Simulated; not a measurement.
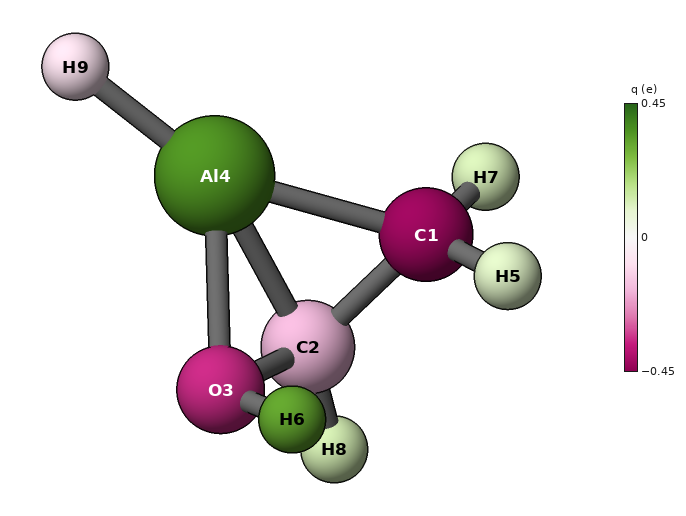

Atoms are coloured by their Mulliken charges. The geometry was computed by an optimisation with PBE0-D4/def2-TZVP. No frequency run is at hand to confirm it as a minimum. Method: RKS PBE0-D4/def2-TZVP.

Question: Which atom carries the highest charge (most positive or least negative)?

Answer: Al4 (0.35 e).

Question: And the lowest?

Answer: C1 (−0.42 e).

List the Mulliken charges.

```csv
atom,value (e)
C1,−0.42
C2,−0.17
O3,−0.34
Al4,0.35
H5,0.10
H6,0.32
H7,0.12
H8,0.13
H9,−0.08
```

Mulliken values depend strongly on the basis set and can even reverse the polarity of a bond.

The PBE0-D4/def2-TZVP run behind this (9 atoms in its input) took 29 s of wall time on 2 threads of Arm Neoverse V2. The host was shared with other jobs. The program was a development build.
